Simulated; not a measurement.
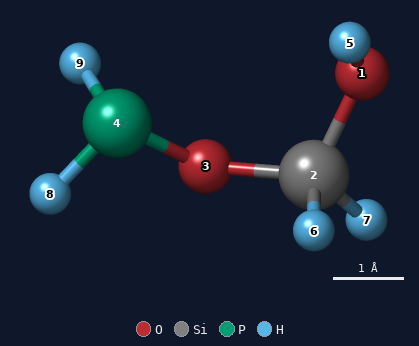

*The structure as given in the input (ball-and-stick view, seen at a tilt; atoms are numbered from 1 in the order of the input).*

Bond lengths as drawn: H–O 0.96 Å, H–P 1.42 Å, H–Si 1.47 to 1.49 Å, O–P 1.65 Å and O–Si 1.64 to 1.65 Å.

**Geometry relaxation, with input and output: SiPH5O2 (charge −1) (part 1 of 2)**

The run: geometry relaxation of SiPH5O2, charge −1, multiplicity 2. Method and program: B3LYP/def2-SVP, UKS.

The geometry comes from this level: PBE0-D4/def2-TZVP. Figures and captions count atoms from 1; the log counts them from 0 in places.

The input
```yaml
crystal:
  periodic: [false, false, false]
  atoms:
    - symbol: O
      position_ang: [-0.307900, 1.144300, -1.642900]
    - symbol: Si
      position_ang: [0.817700, 0.562000, -0.606400]
    - symbol: O
      position_ang: [0.302400, -0.778100, 0.201800]
    - symbol: P
      position_ang: [-0.942200, -0.834900, 1.277600]
    - symbol: H
      position_ang: [-0.998700, 1.706900, -1.290600]
    - symbol: H
      position_ang: [1.170600, 1.605300, 0.391300]
    - symbol: H
      position_ang: [1.964500, 0.123500, -1.421100]
    - symbol: H
      position_ang: [-0.305900, -1.590900, 2.302600]
    - symbol: H
      position_ang: [-1.612000, -1.984300, 0.770600]
basis:
  gaussian:
    orbitals: def2-SVP
total_charge: -1
magnetization:
  spin_polarized: true
  initial_magnetization: 1
hamiltonian:
  xc: {name: B3LYP}
relax: {}
```

Machine: 1 thread of Arm Neoverse V1, 24 GiB of memory available, shared host.

Launch command:
```bash
dft run run.yaml --threads 1 --pin off --max-ram 3480MiB --events-out events.jsonl --progress --plain --runs-dir runs
```

The program's output
```
The last accepted step is kept in runs//last_step.txt (removed where the run ends without a failure and the disk answers)
Functional definition: B3LYP
  name "B3LYP"
  parameter a0 = 0.2
  parameter ax = 0.72
  parameter ac = 0.81
  exchange = (1 - a0 - ax)*slater_x + ax*b88_x + a0*exact_x
  correlation = (1 - ac)*vwn_rpa_c + ac*lyp_c
901 factors; integrals over basis functions are off by at most 2.9e-4 eV
mean field evaluation 1: about -21331.7992 eV, gradient 2.4e1 eV
mean field evaluation 2: about -21329.8087 eV, gradient 3.5e1 eV
mean field evaluation 4: about -21334.1632 eV, gradient 1.9e0 eV
mean field evaluation 8: about -21334.1760 eV, gradient 7.5e-2 eV
mean field evaluation 16: about -21334.1763 eV, gradient 2.3e-4 eV
mean field -21334.17629447 eV, -784.0165179977 hartree, gradient 3.3e-5 eV, S^2 0.751988; 3 other end points of the search recorded, 0 dependent functions left out
the calculation of the forces begins
reference -21334.17659366 eV, -784.0165289926 hartree; 26, 25 occupied and 63, 64 virtual orbitals, 901 factors
relax step   1: F+E_penalty+E_count = -21334.17629447 eV  Δ(F+E_penalty+E_count) = +0.000e0 eV  max|allowed force component| = 3.169e0 eV/Å  Δτ_max = 0.0000 Å  (55 SCF iters, accepted)
these checks for a lower state are left out or cut short: starts, cluster_reference, orbital_swaps, neighbouring_geometries, increment
901 factors; integrals over basis functions are off by at most 2.9e-4 eV
mean field evaluation 32: about -21334.6391 eV, gradient 1.4e-2 eV
mean field -21334.63915100 eV, -784.0335276616 hartree, gradient 3.2e-5 eV, S^2 0.752075; 0 other end points of the search recorded, 0 dependent functions left out
[... from here on the field's lines of each further geometry are left out, up to the last ...]
relax step   2: F+E_penalty+E_count = -21334.63915100 eV  Δ(F+E_penalty+E_count) = -4.629e-1 eV  max|allowed force component| = 2.387e0 eV/Å  Δτ_max = 0.1037 Å  (35 SCF iters, accepted)
relax step   3: F+E_penalty+E_count = -21334.97523571 eV  Δ(F+E_penalty+E_count) = -3.361e-1 eV  max|allowed force component| = 2.654e0 eV/Å  Δτ_max = 0.1950 Å  (38 SCF iters, accepted)
relax step   4: F+E_penalty+E_count = -21335.47185071 eV  Δ(F+E_penalty+E_count) = -4.966e-1 eV  max|allowed force component| = 2.133e0 eV/Å  Δτ_max = 0.1818 Å  (34 SCF iters, accepted)
relax step   5: F+E_penalty+E_count = -21335.83636030 eV  Δ(F+E_penalty+E_count) = -3.645e-1 eV  max|allowed force component| = 8.958e-1 eV/Å  Δτ_max = 0.1948 Å  (32 SCF iters, accepted)
relax step   6: F+E_penalty+E_count = -21335.76049804 eV  Δ(F+E_penalty+E_count) = +7.586e-2 eV  max|allowed force component| = 1.770e0 eV/Å  Δτ_max = 0.1167 Å  (31 SCF iters, rejected (line search))
relax step   7: F+E_penalty+E_count = -21335.88357603 eV  Δ(F+E_penalty+E_count) = -4.722e-2 eV  max|allowed force component| = 2.009e-1 eV/Å  Δτ_max = 0.0569 Å  (28 SCF iters, accepted)
relax step   8: F+E_penalty+E_count = -21335.90844921 eV  Δ(F+E_penalty+E_count) = -2.487e-2 eV  max|allowed force component| = 1.283e-1 eV/Å  Δτ_max = 0.0999 Å  (32 SCF iters, accepted)
relax step   9: F+E_penalty+E_count = -21335.92371830 eV  Δ(F+E_penalty+E_count) = -1.527e-2 eV  max|allowed force component| = 1.168e-1 eV/Å  Δτ_max = 0.1500 Å  (31 SCF iters, accepted)
relax step  10: F+E_penalty+E_count = -21335.92326012 eV  Δ(F+E_penalty+E_count) = +4.582e-4 eV  max|allowed force component| = 4.810e-1 eV/Å  Δτ_max = 0.1941 Å  (31 SCF iters, rejected (line search))
relax step  11: F+E_penalty+E_count = -21335.93167941 eV  Δ(F+E_penalty+E_count) = -7.961e-3 eV  max|allowed force component| = 9.151e-2 eV/Å  Δτ_max = 0.0970 Å  (31 SCF iters, accepted)
relax step  12: F+E_penalty+E_count = -21335.93617466 eV  Δ(F+E_penalty+E_count) = -4.495e-3 eV  max|allowed force component| = 1.712e-1 eV/Å  Δτ_max = 0.0974 Å  (31 SCF iters, accepted)
relax step  13: F+E_penalty+E_count = -21335.93678143 eV  Δ(F+E_penalty+E_count) = -6.068e-4 eV  max|allowed force component| = 2.543e-1 eV/Å  Δτ_max = 0.0997 Å  (32 SCF iters, accepted)
relax step  14: F+E_penalty+E_count = -21335.94280066 eV  Δ(F+E_penalty+E_count) = -6.019e-3 eV  max|allowed force component| = 4.301e-2 eV/Å  Δτ_max = 0.0698 Å  (28 SCF iters, accepted)
relax step  15: F+E_penalty+E_count = -21335.94361009 eV  Δ(F+E_penalty+E_count) = -8.094e-4 eV  max|allowed force component| = 3.206e-2 eV/Å  Δτ_max = 0.0385 Å  (29 SCF iters, accepted)
relax step  16: F+E_penalty+E_count = -21335.94446350 eV  Δ(F+E_penalty+E_count) = -8.534e-4 eV  max|allowed force component| = 6.717e-2 eV/Å  Δτ_max = 0.0681 Å  (31 SCF iters, accepted)
relax step  17: F+E_penalty+E_count = -21335.94495718 eV  Δ(F+E_penalty+E_count) = -4.937e-4 eV  max|allowed force component| = 6.371e-2 eV/Å  Δτ_max = 0.0253 Å  (29 SCF iters, accepted)
relax step  18: F+E_penalty+E_count = -21335.94526138 eV  Δ(F+E_penalty+E_count) = -3.042e-4 eV  max|allowed force component| = 4.662e-2 eV/Å  Δτ_max = 0.0174 Å  (28 SCF iters, accepted)
relax step  19: F+E_penalty+E_count = -21335.94545773 eV  Δ(F+E_penalty+E_count) = -1.964e-4 eV  max|allowed force component| = 3.264e-2 eV/Å  Δτ_max = 0.0217 Å  (28 SCF iters, accepted)
relax step  20: F+E_penalty+E_count = -21335.94562379 eV  Δ(F+E_penalty+E_count) = -1.661e-4 eV  max|allowed force component| = 2.145e-2 eV/Å  Δτ_max = 0.0397 Å  (28 SCF iters, accepted)
relax step  21: F+E_penalty+E_count = -21335.94568222 eV  Δ(F+E_penalty+E_count) = -5.843e-5 eV  max|allowed force component| = 1.915e-2 eV/Å  Δτ_max = 0.0171 Å  (28 SCF iters, accepted)
relax step  22: F+E_penalty+E_count = -21335.94573639 eV  Δ(F+E_penalty+E_count) = -5.417e-5 eV  max|allowed force component| = 9.824e-3 eV/Å  Δτ_max = 0.0190 Å  (29 SCF iters, accepted)
relax step  23: F+E_penalty+E_count = -21335.94576448 eV  Δ(F+E_penalty+E_count) = -2.809e-5 eV  max|allowed force component| = 1.004e-2 eV/Å  Δτ_max = 0.0137 Å  (29 SCF iters, accepted)
the calculation of the forces begins
reference -21335.94604220 eV, -784.0815550273 hartree; 26, 25 occupied and 63, 64 virtual orbitals, 901 factors
relax step  24: F+E_penalty+E_count = -21335.94577503 eV  Δ(F+E_penalty+E_count) = -1.055e-5 eV  max|allowed force component| = 8.676e-3 eV/Å  Δτ_max = 0.0104 Å  (26 SCF iters, accepted)
```

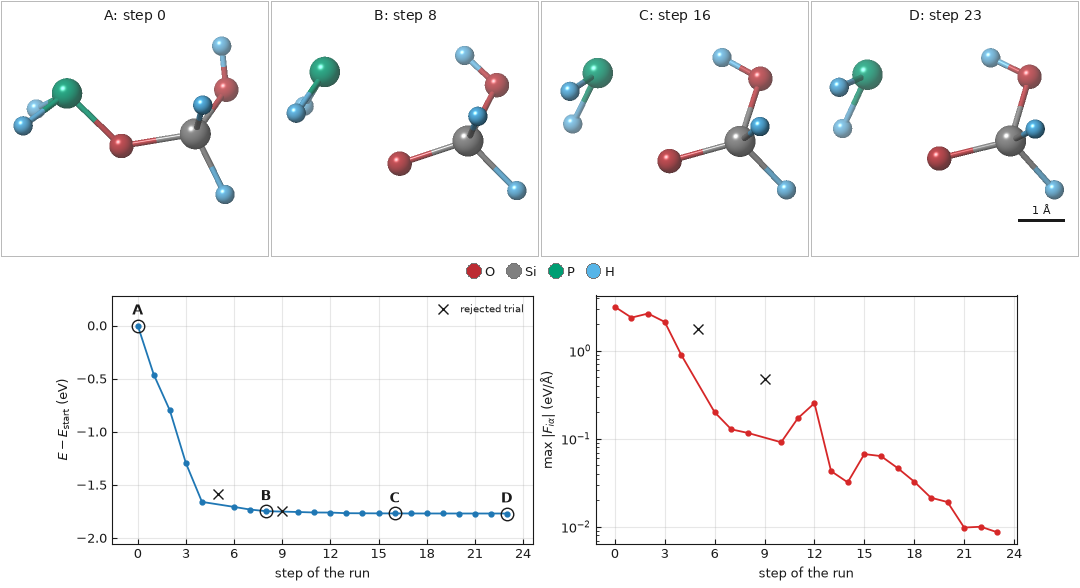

*Frames of the relaxation (ball-and-stick view, seen at a tilt) above the curves, on which the letters mark them (the first geometry is step 0 here and step 1 in the log).*

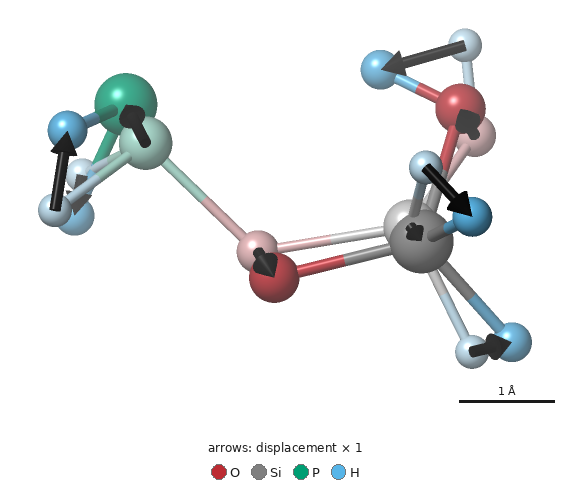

*Start (faint) and end (solid) with the displacements as black arrows, at true length (ball-and-stick view, seen at a tilt). The two geometries are laid on each other by the best rigid fit.*

H5 moves most after the best rigid fit: 0.93 Å. Largest moves by element: H 0.93 Å, P 0.76 Å, O 0.50 Å, Si 0.23 Å. Distances before and after: O3–P4 1.646 → 2.557 Å, O1–Si2 1.637 → 1.704 Å, Si2–H7 1.473 → 1.524 Å, Si2–O3 1.648 → 1.598 Å. Bonds break: O3–P4 (1.65 → 2.56 Å). Among the angles that change: Si2–O1–H5 118.2° → 105.8°, H6–Si2–H7 113.3° → 102.7°, O3–Si2–H7 105.8° → 115.0°. After 23 geometry steps the energy has fallen by 1.769 eV. Largest force component: 3.2 eV/Å at the start, 0.0087 eV/Å at the end. The line search rejected the trial steps at points 5, 9 (counted from 0) and went back. (Atoms are counted from 1 in the order of the input.)

```
901 factors; integrals over basis functions are off by at most 3.5e-4 eV
mean field -21335.94577503 eV, -784.0815452089 hartree, gradient 2.0e-5 eV, S^2 0.754419; 1 other end points of the search recorded, 0 dependent functions left out
the calculation of the forces begins
reference -21335.94604220 eV, -784.0815550273 hartree; 26, 25 occupied and 63, 64 virtual orbitals, 901 factors
Total energy: -21335.94604220 eV, -784.0815550273 hartree
Atom 0 at    -0.332129     1.423525    -1.156403 Å, force     0.000373     0.002491    -0.001956 eV/Å
Atom 1 at     1.050262     0.572190    -0.640320 Å, force    -0.000185    -0.008382     0.007713 eV/Å
Atom 2 at     0.720379    -0.742325     0.206890 Å, force     0.001326     0.008676    -0.005159 eV/Å
Atom 3 at    -1.669919    -0.934718     1.094006 Å, force    -0.000839    -0.000855    -0.003550 eV/Å
Atom 4 at    -1.077791     1.034980    -0.672808 Å, force    -0.000954    -0.002128     0.001238 eV/Å
Atom 5 at     1.906828     1.610727     0.079234 Å, force    -0.001036    -0.001594    -0.002319 eV/Å
Atom 6 at     1.827638     0.329505    -1.927953 Å, force     0.000724     0.001109    -0.000285 eV/Å
Atom 7 at    -0.934801    -1.062458     2.312447 Å, force     0.001183    -0.001009     0.004071 eV/Å
Atom 8 at    -1.401967    -2.277626     0.687809 Å, force    -0.000592     0.001692     0.000247 eV/Å
Dipole moment:    -0.392651    -0.031507     0.134398 e Å
```

Trajectory as extended XYZ (Å, eV, eV/Å), 24 frames, from step=1 to step=24
```
9
Properties=species:S:1:pos:R:3:forces:R:3 step=1 energy=-21334.17629
O    -0.3079    1.1443   -1.6429    0.5125   0.1088  -1.9548
Si    0.8177    0.5620   -0.6064   -0.6193  -0.4219   0.8259
O     0.3024   -0.7781    0.2018    2.4479  -1.3196  -1.3590
P    -0.9422   -0.8349    1.2776   -3.1692   1.7073   2.3684
H    -0.9987    1.7069   -1.2906   -0.8401   0.5373   0.7913
H     1.1706    1.6053    0.3913    0.3863   0.3137   0.0158
H     1.9645    0.1235   -1.4211    0.3885   0.1138  -0.1551
H    -0.3059   -1.5909    2.3026    0.8829  -0.4252   0.2192
H    -1.6120   -1.9843    0.7706    0.0105  -0.6142  -0.7516
9
Properties=species:S:1:pos:R:3:forces:R:3 step=2 energy=-21334.63915
O    -0.2792    1.1810   -1.6928   -0.3443   0.6965  -0.9421
Si    0.7729    0.5381   -0.5864   -0.3732  -0.5347   1.0617
O     0.2476   -0.8068    0.2264    2.3872  -0.2563  -1.7587
P    -1.0038   -0.8078    1.3565   -2.3437   0.4456   1.8233
H    -1.0346    1.6835   -1.3223    0.1962  -0.3577   0.2204
H     1.2316    1.6055    0.3685    0.1421   0.1524  -0.0730
H     1.9793    0.1492   -1.3688    0.0933  -0.0037  -0.1403
H    -0.2127   -1.6213    2.2779    0.3894  -0.0507   0.0557
H    -1.6125   -1.9676    0.7238   -0.1471  -0.0916  -0.2470
9
Properties=species:S:1:pos:R:3:forces:R:3 step=3 energy=-21334.97524
O    -0.2020    1.2692   -1.7363   -2.6543   0.6991   1.2417
Si    0.7631    0.5396   -0.5470    0.6955  -0.8380   0.2494
O     0.2749   -0.8522    0.1994    0.9882   0.8008  -1.2379
P    -1.1145   -0.8164    1.4543   -0.6277  -0.6999   0.8654
H    -1.1194    1.5083   -1.3118    2.3660  -0.7052  -1.0613
H     1.3268    1.6393    0.3512   -0.3774  -0.1056   0.0198
H     1.9948    0.2017   -1.3553   -0.0722   0.0083  -0.0502
H    -0.0970   -1.6158    2.2654   -0.6193   0.3719  -0.3810
H    -1.7381   -1.9199    0.6629    0.3012   0.4687   0.3540
9
Properties=species:S:1:pos:R:3:forces:R:3 step=4 energy=-21335.47185
O    -0.2305    1.3085   -1.6731   -1.9963  -0.0117   1.0768
Si    0.8750    0.5307   -0.6247   -0.2405  -0.9201   0.8418
O     0.3916   -0.8493    0.1122    1.0146   0.9080  -1.3343
P    -1.1903   -0.7888    1.4920   -0.6745  -0.6673   0.9230
H    -1.1329    1.3716   -1.1928    2.1328  -0.2125  -1.0655
H     1.2745    1.6331    0.3578    0.0726  -0.1049  -0.1516
H     2.0862    0.2469   -1.4811   -0.0633   0.2580  -0.1288
H    -0.2496   -1.6056    2.2987   -0.5277   0.3912  -0.4949
H    -1.7356   -1.8933    0.6940    0.2822   0.3593   0.3337
9
Properties=species:S:1:pos:R:3:forces:R:3 step=5 energy=-21335.83636
O    -0.2489    1.3007   -1.6451   -0.4761  -0.0951   0.4118
Si    0.9421    0.5329   -0.6636   -0.6187  -0.2168   0.4251
O     0.5138   -0.8627   -0.0073    0.1244   0.1475  -0.1669
P    -1.3390   -0.8008    1.6172   -0.1538  -0.1869  -0.0991
H    -1.1040    1.3137   -1.1533    0.8958  -0.0972  -0.4232
H     1.2788    1.6232    0.3572    0.2190  -0.0509  -0.1705
H     2.1307    0.3334   -1.5686    0.0284   0.3351  -0.1846
H    -0.3631   -1.5970    2.2906    0.0046   0.0198   0.0688
H    -1.7219   -1.8897    0.7558   -0.0235   0.1446   0.1385
9
Properties=species:S:1:pos:R:3:forces:R:3 step=6 energy=-21335.76050 accepted=F
O    -0.2390    1.2410   -1.6658    1.4490   0.0709  -0.6438
Si    0.8645    0.5270   -0.5845    0.8429   0.0275  -0.8784
O     0.4717   -0.8896   -0.0117   -0.2551  -0.4389   0.4830
P    -1.3574   -0.8167    1.6501   -0.0336  -0.2209  -0.0940
H    -1.0624    1.3635   -1.2453   -1.7702   0.2158   0.8090
H     1.3538    1.6016    0.3667   -0.2770   0.0903   0.1987
H     2.0450    0.3843   -1.5081    0.2431   0.1285  -0.1781
H    -0.2899   -1.5700    2.2266   -0.0832   0.0296   0.1596
H    -1.6977   -1.8872    0.7550   -0.1159   0.0971   0.1439
```

Timing: the run behind this (9 atoms in its input) took 2.3 min (wall time) on one thread of Arm Neoverse V1. The machine was shared with other jobs. The program was a development build.
